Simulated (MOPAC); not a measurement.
# Run report: C₄H₁₂AlAs, single-point calculation

- system: C₄H₁₂AlAs, SMILES C=CC[CH2][AlH2-][AsH3+]
- method: PM6-D3, closed shell, dispersion D3, COSMO solvent hexane (MOPAC 23.2.5)

The geometry comes from this level: GFN2-xTB.

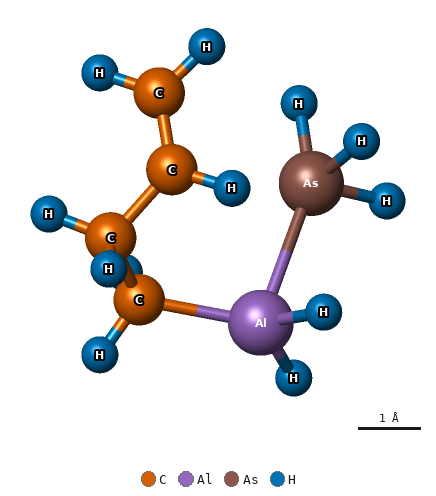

*The structure (ball-and-stick view, seen at a tilt). Sticks mark near contacts.*

Bond lengths as drawn: Al–As 2.65 Å, Al–C 2.01 Å, Al–H 1.57 Å, As–H 1.49 to 1.50 Å, C–C 1.32 to 1.55 Å and C–H 1.08 to 1.11 Å.

### Input file (c4h12alas.mop)
```
PM6-D3 SINGLET 1SCF EPS=1.88 BONDS AUX(PRECISION=9) THREADS=1
C4H12AlAs

C   0.51925 1 -2.13659 1 -0.26367 1
C   1.03036 1 -0.92637 1 -0.10980 1
C   1.44781 1 -0.01314 1 -1.21110 1
C   0.45064 1  1.16644 1 -1.26585 1
Al -0.18500 1  1.89580 1  0.49793 1
As -1.83951 1 -0.05144 1  1.21027 1
H   0.42452 1 -2.59082 1 -1.23759 1
H   0.21335 1 -2.74020 1  0.57844 1
H   1.14224 1 -0.49479 1  0.88711 1
H   2.44592 1  0.37438 1 -0.99173 1
H   1.48787 1 -0.54804 1 -2.16471 1
H   0.84450 1  1.91868 1 -1.96477 1
H  -0.47374 1  0.79371 1 -1.75313 1
H   0.58864 1  1.78514 1  1.86179 1
H  -1.30130 1  2.99343 1  0.49645 1
H  -2.91265 1  0.53172 1  2.06123 1
H  -1.21623 1 -0.68075 1  2.40383 1
H  -2.66667 1 -1.27716 1  0.96530 1
```

### File mol.xyz
```
18
C4H12AlAs
C      0.519250    -2.136590    -0.263670
C      1.030360    -0.926370    -0.109800
C      1.447810    -0.013140    -1.211100
C      0.450640     1.166440    -1.265850
Al    -0.185000     1.895800     0.497930
As    -1.839510    -0.051440     1.210270
H      0.424520    -2.590820    -1.237590
H      0.213350    -2.740200     0.578440
H      1.142240    -0.494790     0.887110
H      2.445920     0.374380    -0.991730
H      1.487870    -0.548040    -2.164710
H      0.844500     1.918680    -1.964770
H     -0.473740     0.793710    -1.753130
H      0.588640     1.785140     1.861790
H     -1.301300     2.993430     0.496450
H     -2.912650     0.531720     2.061230
H     -1.216230    -0.680750     2.403830
H     -2.666670    -1.277160     0.965300
```

Launch command:
```bash
obabel mol.xyz -omop -xk "PM6-D3 SINGLET 1SCF EPS=1.88 BONDS AUX(PRECISION=9) THREADS=1" -O c4h12alas.mop
mopac c4h12alas.mop
```

### Output
```
MOPAC v23.2.5
PM6-D3 CALCULATION RESULTS

 *  PM6-D3     - CORRECT DISPERSION USING D3 METHOD
 *  SINGLET    - SPIN STATE DEFINED AS A SINGLET
 *  EPS=1.88   - USE COSMO IMPLICIT SOLVATION MODEL
 *  1SCF       - DO 1 SCF AND THEN STOP
 *  THREADS=1  - MULTI-THREADING NOT USED
 *  AUX        - OUTPUT AUXILIARY INFORMATION
 *  BONDS      - FINAL BOND-ORDER MATRIX TO BE PRINTED
PM6-D3 SINGLET 1SCF EPS=1.88 BONDS AUX(PRECISION=9) THREADS=1
 C4H12AlAs

   ATOM   CHEMICAL          X               Y               Z
  NUMBER   SYMBOL      (ANGSTROMS)     (ANGSTROMS)     (ANGSTROMS)

     1       C          0.51925000  *  -2.13659000  *  -0.26367000  *
     2       C          1.03036000  *  -0.92637000  *  -0.10980000  *
     3       C          1.44781000  *  -0.01314000  *  -1.21110000  *
     4       C          0.45064000  *   1.16644000  *  -1.26585000  *
     5      Al         -0.18500000  *   1.89580000  *   0.49793000  *
     6      As         -1.83951000  *  -0.05144000  *   1.21027000  *
     7       H          0.42452000  *  -2.59082000  *  -1.23759000  *
     8       H          0.21335000  *  -2.74020000  *   0.57844000  *
     9       H          1.14224000  *  -0.49479000  *   0.88711000  *
    10       H          2.44592000  *   0.37438000  *  -0.99173000  *
    11       H          1.48787000  *  -0.54804000  *  -2.16471000  *
    12       H          0.84450000  *   1.91868000  *  -1.96477000  *
    13       H         -0.47374000  *   0.79371000  *  -1.75313000  *
    14       H          0.58864000  *   1.78514000  *   1.86179000  *
    15       H         -1.30130000  *   2.99343000  *   0.49645000  *
    16       H         -2.91265000  *   0.53172000  *   2.06123000  *
    17       H         -1.21623000  *  -0.68075000  *   2.40383000  *
    18       H         -2.66667000  *  -1.27716000  *   0.96530000  *

          CARTESIAN COORDINATES

    NO.       ATOM           X           Y           Z

     1         C          0.5192     -2.1366     -0.2637
     2         C          1.0304     -0.9264     -0.1098
     3         C          1.4478     -0.0131     -1.2111
     4         C          0.4506      1.1664     -1.2658
     5        Al         -0.1850      1.8958      0.4979
     6        As         -1.8395     -0.0514      1.2103
     7         H          0.4245     -2.5908     -1.2376
     8         H          0.2134     -2.7402      0.5784
     9         H          1.1422     -0.4948      0.8871
    10         H          2.4459      0.3744     -0.9917
    11         H          1.4879     -0.5480     -2.1647
    12         H          0.8445      1.9187     -1.9648
    13         H         -0.4737      0.7937     -1.7531
    14         H          0.5886      1.7851      1.8618
    15         H         -1.3013      2.9934      0.4965
    16         H         -2.9127      0.5317      2.0612
    17         H         -1.2162     -0.6808      2.4038
    18         H         -2.6667     -1.2772      0.9653

           Empirical Formula: C4 H12 Al As  =    18 atoms

      MOLECULAR POINT GROUP   :   C1

 SINGLET STATE CALCULATION

      RHF CALCULATION, NO. OF DOUBLY OCCUPIED LEVELS = 18

 -------------------------------------------------------------------------------
 PM6-D3 SINGLET 1SCF EPS=1.88 BONDS AUX(PRECISION=9) THREADS=1
 C4H12AlAs

     1SCF WAS SPECIFIED, SO BFGS WAS NOT USED
     SCF FIELD WAS ACHIEVED

                              PM6-D3 CALCULATION

          FINAL HEAT OF FORMATION =        136.47499 KCAL/MOL =     571.01136 KJ/MOL
          VAN DER WAALS AREA      =        170.28 SQUARE ANGSTROMS

          DIELECTRIC ENERGY       =         -0.07814 EV
          COSMO AREA              =        170.28 SQUARE ANGSTROMS
          COSMO VOLUME            =        178.35 CUBIC ANGSTROMS

          IONIZATION POTENTIAL    =          9.877928 EV
          HOMO LUMO ENERGIES (EV) =         -9.878  0.913
          NO. OF FILLED LEVELS    =         18
          MOLECULAR WEIGHT        =        162.0419         POINT GROUP:  C1

          MOLECULAR DIMENSIONS (Angstroms)

            Atom       Atom       Distance
            H    16    H    11     6.19589
            H    15    H     8     5.57664
            H    14    H    18     3.50263

          SCF CALCULATIONS        =          2

          WALL-CLOCK TIME         =      0.031 SECONDS
          COMPUTATION TIME        =      0.031 SECONDS

   ATOM   CHEMICAL          X               Y               Z
  NUMBER   SYMBOL      (ANGSTROMS)     (ANGSTROMS)     (ANGSTROMS)

     1       C          0.51925000  *  -2.13659000  *  -0.26367000  *
     2       C          1.03036000  *  -0.92637000  *  -0.10980000  *
     3       C          1.44781000  *  -0.01314000  *  -1.21110000  *
     4       C          0.45064000  *   1.16644000  *  -1.26585000  *
     5      Al         -0.18500000  *   1.89580000  *   0.49793000  *
     6      As         -1.83951000  *  -0.05144000  *   1.21027000  *
     7       H          0.42452000  *  -2.59082000  *  -1.23759000  *
     8       H          0.21335000  *  -2.74020000  *   0.57844000  *
     9       H          1.14224000  *  -0.49479000  *   0.88711000  *
    10       H          2.44592000  *   0.37438000  *  -0.99173000  *
    11       H          1.48787000  *  -0.54804000  *  -2.16471000  *
    12       H          0.84450000  *   1.91868000  *  -1.96477000  *
    13       H         -0.47374000  *   0.79371000  *  -1.75313000  *
    14       H          0.58864000  *   1.78514000  *   1.86179000  *
    15       H         -1.30130000  *   2.99343000  *   0.49645000  *
    16       H         -2.91265000  *   0.53172000  *   2.06123000  *
    17       H         -1.21623000  *  -0.68075000  *   2.40383000  *
    18       H         -2.66667000  *  -1.27716000  *   0.96530000  *

                             CARTESIAN COORDINATES

   1    C        0.519250000    -2.136590000    -0.263670000
   2    C        1.030360000    -0.926370000    -0.109800000
   3    C        1.447810000    -0.013140000    -1.211100000
   4    C        0.450640000     1.166440000    -1.265850000
   5   Al       -0.185000000     1.895800000     0.497930000
   6   As       -1.839510000    -0.051440000     1.210270000
   7    H        0.424520000    -2.590820000    -1.237590000
   8    H        0.213350000    -2.740200000     0.578440000
   9    H        1.142240000    -0.494790000     0.887110000
  10    H        2.445920000     0.374380000    -0.991730000
  11    H        1.487870000    -0.548040000    -2.164710000
  12    H        0.844500000     1.918680000    -1.964770000
  13    H       -0.473740000     0.793710000    -1.753130000
  14    H        0.588640000     1.785140000     1.861790000
  15    H       -1.301300000     2.993430000     0.496450000
  16    H       -2.912650000     0.531720000     2.061230000
  17    H       -1.216230000    -0.680750000     2.403830000
  18    H       -2.666670000    -1.277160000     0.965300000

           Empirical Formula: C4 H12 Al As  =    18 atoms

      MOLECULAR POINT GROUP   :   C1

                  EIGENVALUES
 -28.17319 -25.16848 -21.20256 -19.22816 -18.44405 -16.11945 -15.27244 -14.47560
 -14.02391 -12.89773 -12.67959 -12.42622 -11.88593 -11.55946 -10.84403 -10.51680
 -10.08790  -9.87793   0.91317   1.35973   3.35460   3.43706   3.67037   4.47143
   4.59952   4.94464   5.61590   5.89878   6.01095   6.20772   6.22738   6.44468
   6.55744   6.79053   6.88159   7.27508  53.12834  53.25047  53.39747  53.43801
  53.57224 112.38117 112.44784 112.83987 113.90061 114.05045

              NET ATOMIC CHARGES AND DIPOLE CONTRIBUTIONS

  ATOM NO.   TYPE          CHARGE      No. of ELECS.   s-Pop       p-Pop       d-Pop
    1          C          -0.430461        4.4305     1.11722     3.31324
    2          C          -0.050179        4.0502     1.11044     2.93974
    3          C          -0.243518        4.2435     1.07532     3.16820
    4          C          -0.504488        4.5045     1.12067     3.38382
    5         Al           0.253303        2.7467     1.03415     1.67587     0.03668
    6         As           0.277666        4.7223     1.60125     3.10922     0.01186
    7          H           0.157149        0.8429     0.84285
    8          H           0.153103        0.8469     0.84690
    9          H           0.131896        0.8681     0.86810
   10          H           0.136205        0.8638     0.86379
   11          H           0.129856        0.8701     0.87014
   12          H           0.142986        0.8570     0.85701
   13          H           0.138760        0.8612     0.86124
   14          H          -0.106054        1.1061     1.10605
   15          H          -0.112427        1.1124     1.11243
   16          H          -0.044597        1.0446     1.04460
   17          H          -0.037289        1.0373     1.03729
   18          H           0.008089        0.9919     0.99191
 DIPOLE           X         Y         Z       TOTAL
 POINT-CHG.    -1.651    -1.034     0.761     2.092
 HYBRID        -0.477    -1.019     0.140     1.134
 SUM           -2.129    -2.053     0.901     3.091

          ATOMIC ORBITAL ELECTRON POPULATIONS

     Atom    s        px        py        pz      x^2-y^2     xz        z^2       yz        xy
    1  C   1.11722   1.10201   1.06260   1.14863
    2  C   1.11044   0.92238   0.96543   1.05193
    3  C   1.07532   1.07945   1.02246   1.06629
    4  C   1.12067   1.08341   1.07834   1.22207
    5 Al   1.03415   0.55038   0.44294   0.68255   0.00250   0.00797   0.01119   0.00585   0.00917
    6 As   1.60125   1.02146   1.02797   1.05979   0.00110   0.00300   0.00183   0.00200   0.00394
    7  H   0.84285
    8  H   0.84690
    9  H   0.86810
   10  H   0.86379
   11  H   0.87014
   12  H   0.85701
   13  H   0.86124
   14  H   1.10605
   15  H   1.11243
   16  H   1.04460
   17  H   1.03729
   18  H   0.99191

          BONDING CONTRIBUTION OF EACH M.O.

  1.9473  1.9763  1.9708  1.9361  1.6023  1.9635  1.8145  1.9780  1.9434  2.0177
  1.9908  1.9844  1.9968  1.9479  1.9659  1.4920  1.8333  1.8280 -1.1996 -1.9641
 -1.9922 -1.9790 -1.8690 -1.8781 -1.8263 -1.9610 -1.9302 -1.8497 -1.8934 -1.9246
 -1.9517 -1.9670 -1.9631 -1.9803 -1.9629 -1.9371 -0.0016 -0.0060 -0.0015 -0.0135
 -0.0154 -0.0060 -0.0300 -0.0153 -0.0303 -0.0401

            (VALENCIES)   BOND ORDERS

     1  C     (3.941)     2  C 1.967     8  H 0.966     7  H 0.965     4  C 0.018

     2  C     (3.967)     1  C 1.967     3  C 1.013     9  H 0.960

     3  C     (3.966)     2  C 1.013     4  C 0.986    11  H 0.971    10  H 0.966

     4  C     (3.884)     3  C 0.986    13  H 0.961    12  H 0.960     5 Al 0.923     1  C 0.018    14  H 0.011

     5 Al     (3.272)    15  H 0.950    14  H 0.948     4  C 0.923     6 As 0.369    18  H 0.032    13  H 0.011

     6 As     (3.327)    17  H 0.991    16  H 0.985    18  H 0.954     5 Al 0.369

     7  H     (0.975)     1  C 0.965

     8  H     (0.977)     1  C 0.966

     9  H     (0.983)     2  C 0.960

    10  H     (0.981)     3  C 0.966

    11  H     (0.983)     3  C 0.971

    12  H     (0.980)     4  C 0.960

    13  H     (0.981)     4  C 0.961     5 Al 0.011

    14  H     (0.989)     5 Al 0.948    15  H 0.011     4  C 0.011

    15  H     (0.987)     5 Al 0.950    14  H 0.011

    16  H     (0.998)     6 As 0.985

    17  H     (0.999)     6 As 0.991

    18  H     (1.000)     6 As 0.954     5 Al 0.032

 *                    *
 * JOB ENDED NORMALLY *
 *                    *

 TOTAL JOB TIME:             0.04 SECONDS

 == MOPAC DONE ==
```

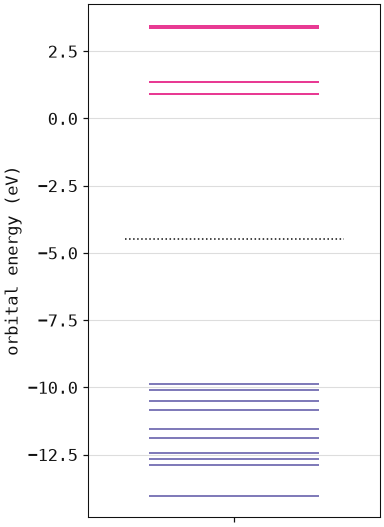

*Orbital energies near the frontier; the dotted line parts filled from empty levels, and levels within 0.02 eV of each other stand side by side.*

Highest filled −9.88 eV, lowest empty 0.91 eV, 10.79 eV apart.

### Results in brief

| quantity | value |
| --- | --- |
| outcome | converged |
| heat of formation | 136.47 kcal/mol |
| basis functions | 46 |
| HOMO | −9.88 eV |
| LUMO | 0.91 eV |
| dipole moment | 3.09 D |
| hardware | 1 thread of Arm Neoverse N1, 98 GiB of memory available, shared host |
| peak memory | 0.12 GiB |

### Notes

MOPAC's energies along a path are heats of formation.
